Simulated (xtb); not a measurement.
## TaN$_{3}$H$_{6}$O: frequency calculation (part 2 of 2)

Continued. System: TaN$_{3}$H$_{6}$O. Method: GFN1-xTB (xtb 6.7.1). The geometry was optimised with GFN1-xTB. The settings are looser than a standard set-up, so the numbers are not reference values.

Geometry of the input (Å):
```
N  -0.9929  1.4511  0.2791
Ta 0.5085  0.2388  0.2006
N  -0.0147  -1.3219  1.2107
N  0.6331  -0.3351  -1.6392
O  1.9666  0.9470  0.7772
H  -1.0125  2.4061  0.6053
H  -1.9270  1.2066  -0.0177
H  -0.8431  -1.8653  1.0139
H  0.4518  -1.7447  1.9997
H  -0.1257  -0.7717  -2.1429
H  1.4214  -0.2678  -2.2659
```

### The program's output, continued
```
 ---------------------------------------------------------------------------
     #   Z sym  total        # sym  WBO       # sym  WBO       # sym  WBO
 ---------------------------------------------------------------------------
     1   7 N    3.059 --     2 Ta   1.078     7 H    0.915     6 H    0.913
     2  73 Ta   5.468 --     5 O    2.028     1 N    1.078     4 N    1.078
                             3 N    1.078
     3   7 N    3.059 --     2 Ta   1.078     8 H    0.915     9 H    0.913
     4   7 N    3.059 --     2 Ta   1.078    10 H    0.915    11 H    0.913
     5   8 O    2.189 --     2 Ta   2.028
     6   1 H    0.960 --     1 N    0.913
     7   1 H    0.966 --     1 N    0.915
     8   1 H    0.966 --     3 N    0.915
     9   1 H    0.960 --     3 N    0.913
    10   1 H    0.966 --     4 N    0.915
    11   1 H    0.960 --     4 N    0.913
 ---------------------------------------------------------------------------

Topologies differ in total number of bonds
Writing topology from bond orders to xtbtopo.mol

 dipole moment from electron density (au)
     X       Y       Z
  -2.4775  -1.2037  -0.9798  total (Debye):    7.431

           -------------------------------------------------
          |               Frequency Printout                |
           -------------------------------------------------
 projected vibrational frequencies (cm⁻¹)
eigval :       -0.00    -0.00     0.00     0.00     0.00     0.00
eigval :       84.66   132.51   132.66   144.95   149.93   149.97
Refinement of some symmetry elements was terminated before convergence was reached.
Some symmetry elements may remain unidentified.
Molecule has the following symmetry elements: (C3) 3*(sigma)
It seems to be the C3v point group
eigval :      313.89   315.24   394.13   394.49   415.56   508.57
eigval :      525.46   526.09   571.13   580.61   580.76   923.36
eigval :     1495.96  1496.58  1496.69  3445.60  3445.93  3446.63
eigval :     3508.47  3508.71  3509.48
 reduced masses (amu)
   1: 97.41   2: 99.59   3:118.09   4: 66.58   5: 46.73   6: 20.08   7:  1.08   8: 29.16
   9: 29.10  10: 30.14  11: 17.83  12: 17.92  13:  2.56  14:  2.55  15:  4.05  16:  4.05
  17:  7.86  18:  3.54  19:  7.52  20:  7.39  21: 16.80  22: 27.86  23: 27.93  24: 30.97
  25:  2.45  26:  2.40  27:  2.40  28:  1.58  29:  1.58  30:  1.58  31:  2.09  32:  2.09
  33:  2.09
 IR intensities (km·mol⁻¹)
   1:  3.22   2:  2.17   3:  2.40   4:  5.23   5:  8.60   6:  6.82   7:  0.12   8: 17.18
   9: 17.56  10: 10.26  11:  0.06  12:  0.18  13:  7.05  14:  5.77  15: 35.98  16: 34.89
  17:292.07  18:  0.48  19:734.17  20:719.87  21:  8.82  22: 34.04  23: 35.29  24: 73.20
  25: 28.34  26: 50.72  27: 47.64  28:  1.35  29:  0.96  30:  0.70  31:  0.22  32:  5.42
  33:  7.44
 Raman intensities (Ä⁴*amu⁻¹)
   1:  0.00   2:  0.00   3:  0.00   4:  0.00   5:  0.00   6:  0.00   7:  0.00   8:  0.00
   9:  0.00  10:  0.00  11:  0.00  12:  0.00  13:  0.00  14:  0.00  15:  0.00  16:  0.00
  17:  0.00  18:  0.00  19:  0.00  20:  0.00  21:  0.00  22:  0.00  23:  0.00  24:  0.00
  25:  0.00  26:  0.00  27:  0.00  28:  0.00  29:  0.00  30:  0.00  31:  0.00  32:  0.00
  33:  0.00
 output can be read by thermo (or use thermo option).
 writing <g98.out> molden fake output.
 recommended (thermochemical) frequency scaling factor: 1.0
           -------------------------------------------------
          |             Thermodynamic Functions             |
           -------------------------------------------------

c3v symmetry found (for desy threshold:  0.10E+00) used in thermo

          ...................................................
          :                      SETUP                      :
          :.................................................:
          :  # frequencies                          27      :
          :  # imaginary freq.                       0      :
          :  linear?                             false      :
          :  only rotor calc.                    false      :
          :  symmetry                              c3v      :
          :  rotational number                       3      :
          :  scaling factor                  1.0000000      :
          :  rotor cutoff                   50.0000000 cm⁻¹ :
          :  imag. cutoff                  -20.0000000 cm⁻¹ :
          :.................................................:

    mode    ω/cm⁻¹     T·S(HO)/kcal·mol⁻¹    T·S(FR)/kcal·mol⁻¹   T·S(vib)
   ------------------------------------------------------------------------
       1     84.66    -1.12692 ( 89.16%)    -0.90017 ( 10.84%)    -1.10233
       2    132.51    -0.86740 ( 98.01%)    -0.76759 (  1.99%)    -0.86541
       3    132.66    -0.86675 ( 98.02%)    -0.76725 (  1.98%)    -0.86478
       4    144.95    -0.81619 ( 98.60%)    -0.74104 (  1.40%)    -0.81515
       5    149.93    -0.79698 ( 98.78%)    -0.73102 (  1.22%)    -0.79617
       6    149.97    -0.79683 ( 98.78%)    -0.73095 (  1.22%)    -0.79603
   ------------------------------------------------------------------------

   temp. (K)  partition function   enthalpy   heat capacity  entropy
                                   cal/mol     cal/K/mol   cal/K/mol   J/K/mol
 298.15  VIB   415.                 4388.050     26.584     26.592
         ROT  0.536E+05              888.752      2.981     24.620
         INT  0.222E+08             5276.802     29.565     51.211
         TR   0.371E+28             1481.254      4.968     42.370
         TOT                        6758.0559    34.5331    93.5812   391.5439

       T/K    H(0)-H(T)+PV         H(T)/Eh          T*S/Eh         G(T)/Eh
   ------------------------------------------------------------------------
    298.15    0.107696E-01    0.841222E-01    0.444635E-01    0.396587E-01
   ------------------------------------------------------------------------

         :::::::::::::::::::::::::::::::::::::::::::::::::::::
         ::                  THERMODYNAMIC                  ::
         :::::::::::::::::::::::::::::::::::::::::::::::::::::
         :: total free energy         -19.531560867477 Eh   ::
         ::.................................................::
         :: total energy              -19.571219586067 Eh   ::
         :: zero point energy           0.073352540011 Eh   ::
         :: G(RRHO) w/o ZPVE           -0.033693821421 Eh   ::
         :: G(RRHO) contrib.            0.039658718590 Eh   ::
         :::::::::::::::::::::::::::::::::::::::::::::::::::::

           -------------------------------------------------
          | TOTAL ENERGY              -19.571219586067 Eh   |
          | TOTAL ENTHALPY            -19.487097398479 Eh   |
          | TOTAL FREE ENERGY         -19.531560867477 Eh   |
          | GRADIENT NORM               0.000090523762 Eh/α |
          | HOMO-LUMO GAP               3.662019619252 eV   |
           -------------------------------------------------

------------------------------------------------------------------------
------------------------------------------------------------------------
 total:
 *  cpu-time:     0 d,  0 h,  0 min,  1.410 sec
 * ratio c/w:     0.999 speedup
 SCF:
 *  cpu-time:     0 d,  0 h,  0 min,  0.027 sec
 * ratio c/w:     1.000 speedup
 analytical hessian:
 *  cpu-time:     0 d,  0 h,  0 min,  1.360 sec
 * ratio c/w:     0.999 speedup
```

### File vibspectrum
```
$vibrational spectrum
#  mode     symmetry     wave number   IR intensity    selection rules
#                         cm**(-1)      (km*mol⁻¹)        IR
     1                      -0.00         0.00000          -
     2                      -0.00         0.00000          -
     3                       0.00         0.00000          -
     4                       0.00         0.00000          -
     5                       0.00         0.00000          -
     6                       0.00         0.00000          -
     7        a             84.66         0.11981         YES
     8        a            132.51        17.18410         YES
     9        a            132.66        17.55622         YES
    10        a            144.95        10.25726         YES
    11        a            149.93         0.06474         YES
    12        a            149.97         0.17966         YES
    13        a            313.89         7.04870         YES
    14        a            315.24         5.76527         YES
    15        a            394.13        35.97756         YES
    16        a            394.49        34.89444         YES
    17        a            415.56       292.06827         YES
    18        a            508.57         0.47587         YES
    19        a            525.46       734.16802         YES
    20        a            526.09       719.86618         YES
    21        a            571.13         8.81887         YES
    22        a            580.61        34.03577         YES
    23        a            580.76        35.29036         YES
    24        a            923.36        73.20248         YES
    25        a           1495.96        28.33891         YES
    26        a           1496.58        50.72087         YES
    27        a           1496.69        47.63699         YES
    28        a           3445.60         1.34589         YES
    29        a           3445.93         0.95898         YES
    30        a           3446.63         0.69899         YES
    31        a           3508.47         0.22352         YES
    32        a           3508.71         5.42023         YES
    33        a           3509.48         7.44429         YES
$end
```

### Standard error
```
normal termination of xtb
```

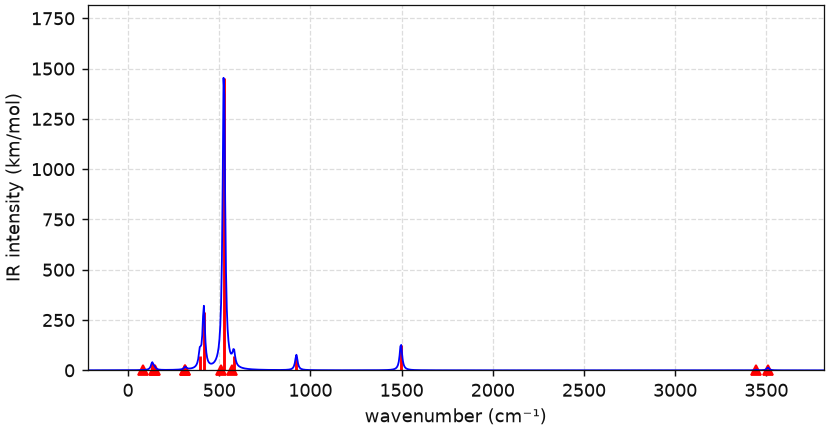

Fig. 1: Harmonic infrared spectrum, unscaled: sticks (degenerate modes added up, dark ones marked on the axis) with a Lorentzian envelope of 16 cm⁻¹ full width, scaled to the tallest stick. 27 modes from 85 to 3509 cm⁻¹, none imaginary. The strongest line is at 526 cm⁻¹ (1454 km/mol).

### Summary

| quantity | value |
| --- | --- |
| outcome | converged |
| electrons treated | 32 |
| total energy | −19.571220 hartree |
| dispersion energy | −0.003501 hartree |
| basis functions | 38 |
| HOMO | −10.13 eV |
| LUMO | −6.47 eV |
| zero-point energy | 0.073353 hartree |
| dipole moment | 7.43 D |
| wavenumbers, lowest and highest | 85 and 3509 cm⁻¹ |
| wall time | 1.5 s |
| peak memory | 0.072 GiB |

Settings noted for this run: method = gfn1-xtb; task = frequencies; x = {"hess_scc_accuracy": 3}; geo = {"prev": "A"}. These settings are looser than, or depart from, a standard set-up, so the numbers are not reference values for this system.

Hardware used: one thread of Intel Xeon at 2.5 GHz (Skylake/Cascade Lake). The host was shared with other jobs.
